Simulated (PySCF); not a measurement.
**MoN (quartet): density, localisation and related maps**

```xyz
2

Mo    0.0000    0.0000   -0.2018
N     0.0000    0.0000    1.4112
```

⟨S²⟩ = 3.83, above the pure value of 3.75; core potentials replace the inner electrons of Mo.

Level of theory: PBE0/def2-TZVPPD, non-relativistic Hamiltonian with scalar-relativistic core potentials where named, at a bond length of 1.613 Å in PySCF.

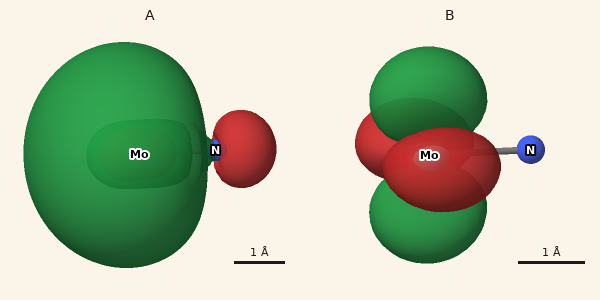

Figure 1. Two frontier α-spin orbitals, each drawn at the value that holds 80 % of its norm (green and red are the two phases), in no order; of a degenerate pair one member is drawn.

Question: Name the orbitals and rank them from lowest to highest energy.

Answer: Orbital B: δ, occupied in this spin, −6.79 eV; almost wholly on Mo.
Orbital A: σ, occupied in this spin, −5.55 eV; mainly on Mo (95 %).

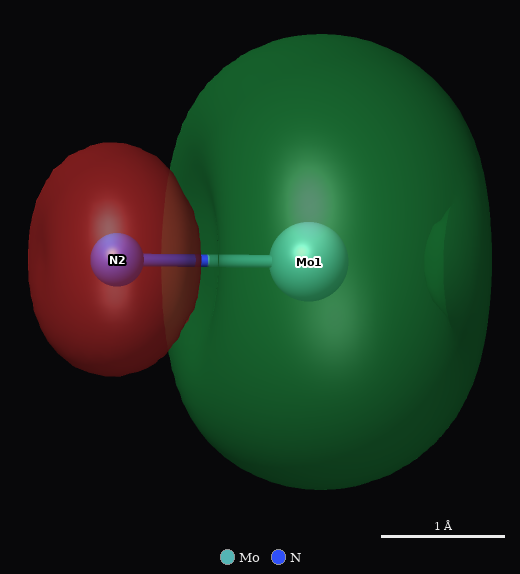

Figure 2. Isosurfaces of the spin density at +0.03 (green) and −0.03 e/Å³ (red), seen from one side.

Question: Describe the spin distribution.

Answer: The unpaired spin (3 electrons) lies mostly on Mo1 (about 3.3), in electrons by Hirshfeld's partition, with opposite, polarisation-induced spin on N2.

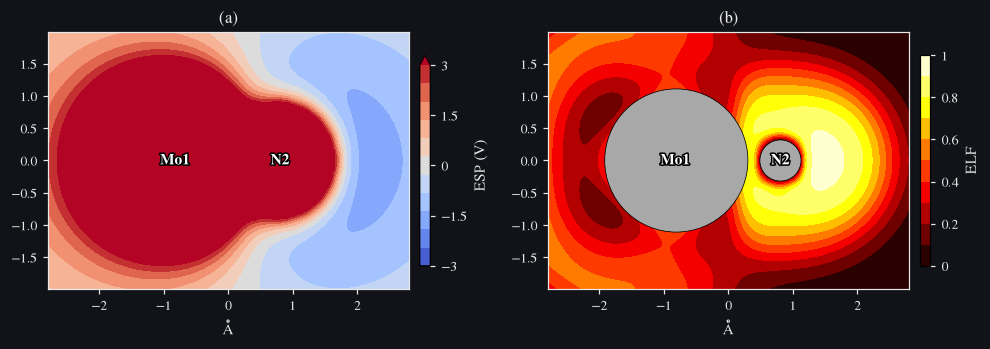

Figure 3. (a) electrostatic potential; (b) ELF on a plane that holds the molecular axis. Grey discs cover the atomic cores in the ELF map.

Question: What do the fields say about this system?

Answer: The plane passes through Mo and N nuclei.
Mo–N (1.61 Å): the ELF peaks at about 0.75 in the valence shell of N, 0.5 Å from its nucleus, and drops to about 0.55 between the two atoms.
Outside the dense part of the molecule the potential is most negative (−1.7 V) near N2.
